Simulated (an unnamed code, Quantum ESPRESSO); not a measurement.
**MnV in the B2 ordering: electron–phonon coupling with Quantum ESPRESSO**

What λ does ph.x give for MnV in the B2 ordering, and how does it hang on the broadening? The first relaxation steps of the session are not shown, so no cell shown is the starting entry, unless a step says so.

Main program and level: the unnamed code and Quantum ESPRESSO 7.5; DFT PBEsol, scalar-relativistic, plane waves, PAW, in the first sound run; inputs show where later runs differ.

The structure was built from a prototype and need not be the compound's stable phase.

## Step 1: The cell after earlier relaxation steps

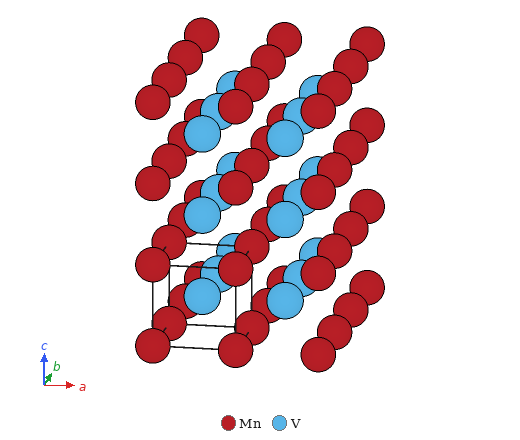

The cell as given, slightly off an axis (manganese red, vanadium blue). 2×3×3 cells are drawn. Some periodic images of atoms are drawn too.

## Step 2: Relaxation

Lattice constant and positions set the bands and the force constants, so the cell is relaxed first. Earlier relaxation steps are not shown.

File input.yaml:

```yaml
crystal:
  lattice:
    - [2.8386343466, 0.0, 0.0]
    - [0.0, 2.8386343466, 0.0]
    - [0.0, 0.0, 2.8386343466]
  atoms:
    - { symbol: Mn, position: [0.0, 0.0, 0.0] }
    - { symbol: V, position: [0.5, 0.5, 0.5] }
kpoints:
  mp_grid: { grid: [10, 10, 10] }
hamiltonian:
  xc: pbesol
scf:
  occupations: { method: gaussian, width: 0.1 }
output:
  forces: true
  stress: true
  eigenvalues: true
relax:
  adjacent_minimum: "off"
  f_tol: 0.005
  max_steps: 80
  cell: { stress_tol: 0.05 }
```

Command:

```bash
$ dft run input.yaml --threads 4 --pin off --max-ram 8192MiB --backend cpu --events-out ev --progress --plain --runs-dir out
```

Numbers of over 12 decimals in the logs are rounded to 6 here.

Log:

```text
[the first part of the log is left out]
  E_xc         = -246.117639
  E_vxc        = -314.974707  (∫ρ·V_xc dr)
  E_paw        = -2352.698766  (= ΣΔE_a)
  E_vpaw       = -488.803971  (= ΣTr[D̂ρ^β])
  E_aug_tail   = 0.000282  (compensation charges beyond the density's cutoff)
  E_ewald      = -3631.345654
  E_core_change = 0.319329  (= ΣΔE_core)
  E_smearing   = -0.003859  (= −TS)
  E_closure    = -0.000000  (closes the sum)
  Σ components = -6754.688768   (vs F -6754.688768, Δ=0.00e0)
--- Forces (eV/Å), atoms counted from 1 ---
  atom   1  Mn     0.00000000    -0.00000000     0.00000000
  atom   2  V     -0.00000000     0.00000000     0.00000000
  max |Σ_I F_I| component: 2.24e-29 eV/Å
--- Stress (GPa, compression-positive) ---
       -0.000015      -0.000000      -0.000000
       -0.000000      -0.000015       0.000000
       -0.000000       0.000000      -0.000015
  P = ⅓ Tr σ = -0.0000 GPa (-0.000 kbar)
--- Band table (eV; the first three rows and the last of 56) ---
  k-point 0: bands = ["-59.2072", "-44.3523", "-28.0547", "-28.0547", "-28.0547", "-18.1562", "-18.1562", "-18.1562", "11.7596", "15.2638", "15.2638", "18.7503", "18.7503", "18.7503", "20.9292", "20.9292", "22.5195", "22.5195"]
  k-point 1: bands = ["-59.2061", "-44.3498", "-28.0642", "-28.0531", "-28.0531", "-18.1868", "-18.1555", "-18.1555", "11.9834", "15.3796", "15.3944", "18.7385", "18.7385", "18.8205", "20.7700", "20.9899", "22.2156", "22.2156"]
  k-point 2: bands = ["-59.2032", "-44.3432", "-28.0890", "-28.0490", "-28.0490", "-18.2664", "-18.1536", "-18.1536", "12.6262", "15.7201", "15.7288", "18.7223", "18.7223", "19.0222", "20.3143", "21.1527", "21.5122", "21.5122"]
  k-point 55: bands = ["-59.1754", "-44.2599", "-28.1395", "-28.1395", "-28.1395", "-18.4046", "-18.4046", "-18.4046", "17.3449", "17.3449", "17.3449", "17.3690", "17.3690", "17.3690", "20.5493", "20.5493", "22.2580", "22.2580"]
--- Relaxed structure (3 steps of the walk, 3 accepted, 1 SCFs on fresh bases) ---
  F+E_penalty+E_count = -6754.68876753 eV   max|allowed force component| = 1.193e-29 eV/Å   (the final SCF, on the basis selected at the relaxed cell)
  cell:  # Å, volume = 22.8225 Å³
    - [2.836532, 0, 0]
    - [0, 2.836532, 0]
    - [0, 0, 2.836532]
  atoms:
    - { symbol: Mn, position: [0, 0, 0] }
    - { symbol: V, position: [0.5, 0.5, 0.5] }
```

Run time: 1.9 s. Hardware: 4 threads of Arm Neoverse V2, shared host; peak memory 0.34 GiB.

Little changed from the start: no atom moved by 0.005 Å and no cell edge by 0.1 %.

Numbers from this step:

| Item | Value |
| --- | --- |
| pressure | -1.52e-5 GPa |
| volume per atom | 11.41 Å³ |
| metallic on mesh | yes |
| gap on the k-mesh | 0 eV |

The largest force is now zero by symmetry and the largest stress component 1.5e-5 GPa.

## Step 3: Ground state with pw.x

ph.x needs a tightly converged ground state on the same k mesh; the cell is that of the step before.

This step: DFT PBEsol, scalar-relativistic, plane waves, GBRV ultrasoft pseudopotentials (Quantum ESPRESSO 7.5).

File pw.in:

```
&CONTROL
  calculation = 'scf'
  prefix      = 'x'
  outdir      = './tmp'
  pseudo_dir  = './pseudo'
  tprnfor     = .true.
  tstress     = .true.
/
&SYSTEM
  ibrav       = 1
  celldm(1)   = 5.36026859
  nat         = 2
  ntyp        = 2
  ecutwfc     = 52.0
  ecutrho     = 416.0
  occupations = 'smearing'
  smearing    = 'fd'
  degauss     = 0.00734986
  nbnd        = 24
/
&ELECTRONS
  conv_thr    = 1.0d-11
  mixing_beta = 0.5
/
ATOMIC_SPECIES
 Mn     54.9380  Mn.upf
 V      50.9415  V.upf
ATOMIC_POSITIONS crystal
 Mn     0.000000000   0.000000000   0.000000000
 V      0.500000000   0.500000000   0.500000000
K_POINTS automatic
 8 8 8 0 0 0
```

Command:

```bash
$ OMP_NUM_THREADS=1 mpirun -n 4 pw.x -nk 4 -in pw.in > pw.x.log
```

Log:

```text
Program PWSCF v.7.5

     This program is part of the open-source Quantum ESPRESSO suite
     for quantum simulation of materials; please cite
         "P. Giannozzi et al., J. Phys.:Condens. Matter 21 395502 (2009);
         "P. Giannozzi et al., J. Phys.:Condens. Matter 29 465901 (2017);
         "P. Giannozzi et al., J. Chem. Phys. 152 154105 (2020);
     in publications or presentations arising from this work. More details at

     G-vector sticks info
     --------------------
     sticks:   dense  smooth     PW     G-vecs:    dense   smooth      PW
     Sum         949     481    149                22119     7809    1419

     Using Slab Decomposition

     bravais-lattice index     =            1
     lattice parameter (alat)  =       5.3603  a.u.
     unit-cell volume          =     154.0138 (a.u.)^3
     number of atoms/cell      =            2
     number of atomic types    =            2
     number of electrons       =        28.00
     number of Kohn-Sham states=           24
     kinetic-energy cutoff     =      52.0000  Ry
     charge density cutoff     =     416.0000  Ry
     scf convergence threshold =      1.0E-11
     mixing beta               =       0.5000
     number of iterations used =            8  plain     mixing
     Exchange-correlation= SLA  PW   PSX  PSC
                           (   1   4  10   8   0   0   0)

     celldm(1)=   5.360269  celldm(2)=   0.000000  celldm(3)=   0.000000
     celldm(4)=   0.000000  celldm(5)=   0.000000  celldm(6)=   0.000000

     crystal axes: (cart. coord. in units of alat)
               a(1) = (   1.000000   0.000000   0.000000 )
               a(2) = (   0.000000   1.000000   0.000000 )
               a(3) = (   0.000000   0.000000   1.000000 )

     reciprocal axes: (cart. coord. in units 2 pi/alat)
               b(1) = (  1.000000  0.000000  0.000000 )
               b(2) = (  0.000000  1.000000  0.000000 )
               b(3) = (  0.000000  0.000000  1.000000 )

     PseudoPot. # 1 for Mn read from file:
     ./pseudo/Mn.upf
     Pseudo is Ultrasoft + core correction, Zval = 15.0
     Using radial grid of  859 points,  6 beta functions with:
                l(1) =   0
                l(2) =   0
                l(3) =   1
                l(4) =   1
                l(5) =   2
                l(6) =   2
     Q(r) pseudized with  8 coefficients,  rinner =    0.950   0.950   0.950
                                                       0.950   0.950

     PseudoPot. # 2 for V  read from file:
     ./pseudo/V.upf
     Pseudo is Ultrasoft + core correction, Zval = 13.0
     Using radial grid of  853 points,  6 beta functions with:
                l(1) =   0
                l(2) =   0
                l(3) =   1
                l(4) =   1
                l(5) =   2
                l(6) =   2
     Q(r) pseudized with  8 coefficients,  rinner =    1.100   1.100   1.100
                                                       1.100   1.100

     atomic species   valence    mass     pseudopotential
     Mn               15.00    54.93800     Mn( 1.00)
     V                13.00    50.94150     V ( 1.00)

     48 Sym. Ops., with inversion, found

   Cartesian axes

     site n.     atom                  positions (alat units)
         1        Mn     tau(   1) = (   0.0000000   0.0000000   0.0000000  )
         2        V      tau(   2) = (   0.5000000   0.5000000   0.5000000  )

     number of k points=    35  Fermi-Dirac smearing, width (Ry)=  0.0073
                       cart. coord. in units 2pi/alat
        k(    1) = (   0.0000000   0.0000000   0.0000000), wk =   0.0039062
        k(    2) = (   0.0000000   0.0000000   0.1250000), wk =   0.0234375
        k(    3) = (   0.0000000   0.0000000   0.2500000), wk =   0.0234375
        k(    4) = (   0.0000000   0.0000000   0.3750000), wk =   0.0234375
        k(    5) = (   0.0000000   0.0000000  -0.5000000), wk =   0.0117188
        k(    6) = (   0.0000000   0.1250000   0.1250000), wk =   0.0468750
        k(    7) = (   0.0000000   0.1250000   0.2500000), wk =   0.0937500
        k(    8) = (   0.0000000   0.1250000   0.3750000), wk =   0.0937500
        k(    9) = (   0.0000000   0.1250000  -0.5000000), wk =   0.0468750
        k(   10) = (   0.0000000   0.2500000   0.2500000), wk =   0.0468750
        k(   11) = (   0.0000000   0.2500000   0.3750000), wk =   0.0937500
        k(   12) = (   0.0000000   0.2500000  -0.5000000), wk =   0.0468750
        k(   13) = (   0.0000000   0.3750000   0.3750000), wk =   0.0468750
        k(   14) = (   0.0000000   0.3750000  -0.5000000), wk =   0.0468750
        k(   15) = (   0.0000000  -0.5000000  -0.5000000), wk =   0.0117188
        k(   16) = (   0.1250000   0.1250000   0.1250000), wk =   0.0312500
[...]
k(   28) = (   0.2500000   0.2500000  -0.5000000), wk =   0.0468750
        k(   29) = (   0.2500000   0.3750000   0.3750000), wk =   0.0937500
        k(   30) = (   0.2500000   0.3750000  -0.5000000), wk =   0.0937500
        k(   31) = (   0.2500000  -0.5000000  -0.5000000), wk =   0.0234375
        k(   32) = (   0.3750000   0.3750000   0.3750000), wk =   0.0312500
        k(   33) = (   0.3750000   0.3750000  -0.5000000), wk =   0.0468750
        k(   34) = (   0.3750000  -0.5000000  -0.5000000), wk =   0.0234375
        k(   35) = (  -0.5000000  -0.5000000  -0.5000000), wk =   0.0039062

     Dense  grid:    22119 G-vectors     FFT dimensions: (  36,  36,  36)

     Smooth grid:     7809 G-vectors     FFT dimensions: (  25,  25,  25)

     Check: negative core charge=   -0.000036

     Initial potential from superposition of free atoms

     starting charge      27.4988, renormalised to      28.0000

     negative rho (up, down):  6.404E-04 0.000E+00
     Starting wfcs are   23 randomized atomic wfcs +    1 random wfcs

     Self-consistent Calculation

     iteration #  1     ecut=    52.00 Ry     beta= 0.50
     Davidson diagonalization with overlap
     ethr =  1.00E-02,  avg # of iterations =  4.1

     negative rho (up, down):  7.899E-04 0.000E+00

     total energy              =    -355.47733198 Ry
     estimated scf accuracy    <       1.40320941 Ry

     iteration #  2     ecut=    52.00 Ry     beta= 0.50
     Davidson diagonalization with overlap
     ethr =  5.01E-03,  avg # of iterations =  2.4

     negative rho (up, down):  8.759E-04 0.000E+00

     total energy              =    -354.80123618 Ry
     estimated scf accuracy    <      14.85731341 Ry

     iteration #  3     ecut=    52.00 Ry     beta= 0.50
     Davidson diagonalization with overlap
[...]
iteration #  9     ecut=    52.00 Ry     beta= 0.50
     Davidson diagonalization with overlap
     ethr =  1.61E-07,  avg # of iterations =  1.0

     negative rho (up, down):  8.328E-04 0.000E+00

     total energy              =    -356.10964492 Ry
     estimated scf accuracy    <       0.00000021 Ry

     iteration # 10     ecut=    52.00 Ry     beta= 0.50
     Davidson diagonalization with overlap
     ethr =  7.33E-10,  avg # of iterations =  2.0

     negative rho (up, down):  8.328E-04 0.000E+00

     total energy              =    -356.10964494 Ry
     estimated scf accuracy    <       0.00000007 Ry

     iteration # 11     ecut=    52.00 Ry     beta= 0.50
     Davidson diagonalization with overlap
     ethr =  2.44E-10,  avg # of iterations =  1.2

     negative rho (up, down):  8.328E-04 0.000E+00

     total energy              =    -356.10964494 Ry
     estimated scf accuracy    <       0.00000002 Ry

     iteration # 12     ecut=    52.00 Ry     beta= 0.50
     Davidson diagonalization with overlap
     ethr =  5.89E-11,  avg # of iterations =  1.0

     negative rho (up, down):  8.328E-04 0.000E+00

     total energy              =    -356.10964494 Ry
     estimated scf accuracy    <          1.0E-09 Ry

     iteration # 13     ecut=    52.00 Ry     beta= 0.50
     Davidson diagonalization with overlap
     ethr =  3.62E-12,  avg # of iterations =  1.0

     negative rho (up, down):  8.328E-04 0.000E+00

     total energy              =    -356.10964494 Ry
     estimated scf accuracy    <          4.2E-10 Ry

     iteration # 14     ecut=    52.00 Ry     beta= 0.50
     Davidson diagonalization with overlap
     ethr =  1.48E-12,  avg # of iterations =  1.0

     negative rho (up, down):  8.328E-04 0.000E+00

     End of self-consistent calculation

          k = 0.0000 0.0000 0.0000 (   949 PWs)   bands (ev):

   -59.2694 -44.4078 -28.1229 -28.1229 -28.1229 -18.2184 -18.2184 -18.2184
    11.7170  15.2234  15.2234  18.7033  18.7033  18.7033  20.8815  20.8815
    22.4713  22.4713  22.4713  30.2961  30.2961  30.2961  37.1365  37.1365

          k = 0.0000 0.0000 0.1250 (   981 PWs)   bands (ev):

   -59.2677 -44.4040 -28.1375 -28.1205 -28.1205 -18.2651 -18.2173 -18.2173
    12.0647  15.4031  15.4230  18.6858  18.6858  18.8115  20.6344  20.9745
    22.0151  22.0151  22.3349  28.8527  31.0914  31.0914  37.0980  37.9156

          k = 0.0000 0.0000 0.2500 (   976 PWs)   bands (ev):

   -59.2637 -44.3948 -28.1724 -28.1146 -28.1146 -18.3768 -18.2147 -18.2147
    13.0373  15.8801  15.9255  18.6778  18.6778  19.1141  19.9465  21.0708
    21.0708  21.2058  21.9645  26.2559  33.0404  33.0404  36.9847  38.5486

          k = 0.0000 0.0000 0.3750 (   972 PWs)   bands (ev):

   -59.2597 -44.3855 -28.2071 -28.1088 -28.1088 -18.4870 -18.2120 -18.2120
    14.4005  16.1566  16.7309  18.7622  18.7622  18.9722  19.5233  20.1964
    20.1964  21.4305  21.4877  24.0722  35.5514  35.5514  36.8339  38.8006

          k = 0.0000 0.0000-0.5000 (   972 PWs)   bands (ev):

   -59.2580 -44.3817 -28.2214 -28.1063 -28.1063 -18.5323 -18.2109 -18.2109
    15.6245  15.6985  17.4892  18.1431  18.8739  18.8739  19.7672  19.7890
    19.7890  21.2158  21.4926  23.2204  36.7579  38.1847  38.1847  38.3194

          k = 0.0000 0.1250 0.1250 (   973 PWs)   bands (ev):

   -59.2661 -44.4000 -28.1391 -28.1322 -28.1182 -18.2703 -18.2549 -18.2157
[...]
k = 0.0000 0.1250 0.2500 (   979 PWs)   bands (ev):

[...]
k = 0.0000 0.1250 0.3750 (   970 PWs)   bands (ev):

[...]
k = 0.0000 0.1250-0.5000 (   976 PWs)   bands (ev):

[...]
k = 0.0000 0.2500 0.2500 (   983 PWs)   bands (ev):

[...]
k = 0.0000 0.2500 0.3750 (   966 PWs)   bands (ev):

[...]
k = 0.0000 0.2500-0.5000 (   982 PWs)   bands (ev):

[...]
k = 0.0000 0.3750 0.3750 (   972 PWs)   bands (ev):

[...]
k = 0.0000 0.3750-0.5000 (   974 PWs)   bands (ev):

[...]
k = 0.0000-0.5000-0.5000 (   992 PWs)   bands (ev):

[...]
k = 0.1250 0.1250 0.1250 (   964 PWs)   bands (ev):

[...]
k = 0.1250 0.1250 0.2500 (   978 PWs)   bands (ev):

[...]
k = 0.1250 0.1250 0.3750 (   972 PWs)   bands (ev):

[...]
k = 0.1250 0.1250-0.5000 (   966 PWs)   bands (ev):

[...]
k = 0.1250 0.2500 0.2500 (   971 PWs)   bands (ev):

[...]
k = 0.1250 0.2500 0.3750 (   977 PWs)   bands (ev):

[...]
k = 0.1250 0.2500-0.5000 (   982 PWs)   bands (ev):

[...]
k = 0.1250 0.3750 0.3750 (   977 PWs)   bands (ev):

[...]
k = 0.1250 0.3750-0.5000 (   974 PWs)   bands (ev):

[...]
k = 0.1250-0.5000-0.5000 (   992 PWs)   bands (ev):

[...]
k = 0.2500 0.2500 0.2500 (   973 PWs)   bands (ev):

[...]
k = 0.2500 0.2500 0.3750 (   978 PWs)   bands (ev):

[...]
k = 0.2500 0.2500-0.5000 (   964 PWs)   bands (ev):

[...]
k = 0.2500 0.3750 0.3750 (   984 PWs)   bands (ev):

[...]
k = 0.2500 0.3750-0.5000 (   980 PWs)   bands (ev):

[...]
k = 0.2500-0.5000-0.5000 (   988 PWs)   bands (ev):

[...]
k = 0.3750 0.3750 0.3750 (   985 PWs)   bands (ev):

[...]
k = 0.3750 0.3750-0.5000 (   982 PWs)   bands (ev):

[...]
16.6916  16.8078  17.2033  17.2775  17.7323  17.8384  20.5440  20.5817
    21.8348  22.0950  26.9780  26.9879  30.7055  30.9012  31.1713  32.3500

          k = 0.3750-0.5000-0.5000 (   976 PWs)   bands (ev):

   -59.2391 -44.3204 -28.2113 -28.2113 -28.1911 -18.4653 -18.4653 -18.4250
    16.8650  17.0138  17.0613  17.0613  17.8787  17.8787  20.4866  20.5578
    21.9838  22.2001  27.9246  27.9246  29.8411  29.8567  32.3246  32.4251

          k =-0.5000-0.5000-0.5000 (   968 PWs)   bands (ev):

   -59.2376 -44.3157 -28.2074 -28.2074 -28.2074 -18.4661 -18.4661 -18.4661
    17.3044  17.3044  17.3044  17.3222  17.3222  17.3222  20.4946  20.4946
    22.2114  22.2114  29.8728  29.8728  29.8728  30.4783  30.4783  30.7735

     the Fermi energy is    19.6165 ev

!    total energy              =    -356.10964494 Ry
     estimated scf accuracy    <          6.2E-12 Ry
     smearing contrib. (-TS)   =      -0.00215161 Ry
     internal energy E=F+TS    =    -356.10749332 Ry

     The total energy is F=E-TS. E is the sum of the following terms:
     one-electron contribution =    -119.77609580 Ry
     hartree contribution      =      76.34429318 Ry
     xc contribution           =     -45.77670772 Ry
     ewald contribution        =    -266.89898299 Ry

     convergence has been achieved in  14 iterations

     negative rho (up, down):  8.328E-04 0.000E+00

     Forces acting on atoms (cartesian axes, Ry/au):

     atom    1 type  1   force =     0.00000000    0.00000000    0.00000000
     atom    2 type  2   force =     0.00000000    0.00000000    0.00000000

     Total force =     0.000000     Total SCF correction =     0.000000

     Computing stress (Cartesian axis) and pressure

     negative rho (up, down):  8.328E-04 0.000E+00
          total   stress  (Ry/bohr**3)                   (kbar)     P=        0.25
   0.00000171   0.00000000   0.00000000            0.25        0.00        0.00
   0.00000000   0.00000171   0.00000000            0.00        0.25        0.00
   0.00000000   0.00000000   0.00000171            0.00        0.00        0.25

     Writing all to output data dir ./tmp/x.save/ :
     XML data file, charge density, pseudopotentials, collected wavefunctions

   JOB DONE.
```

This step gave:

```
pressure : 0.02500 GPa
```

With these potentials, mesh and smearing the cell is at 0.025 GPa.

(Part 1 of 7 ends here.)

[Logs are printed without paths, hosts, clocks, repeated set-up lines and the standing remarks that a program may print on its own settings, such as how far it seeks lower states.]

[Hosts, paths, dates, database ids (printed as entryN), source tags and the programs' standing remarks are cut or masked in the printed files.]
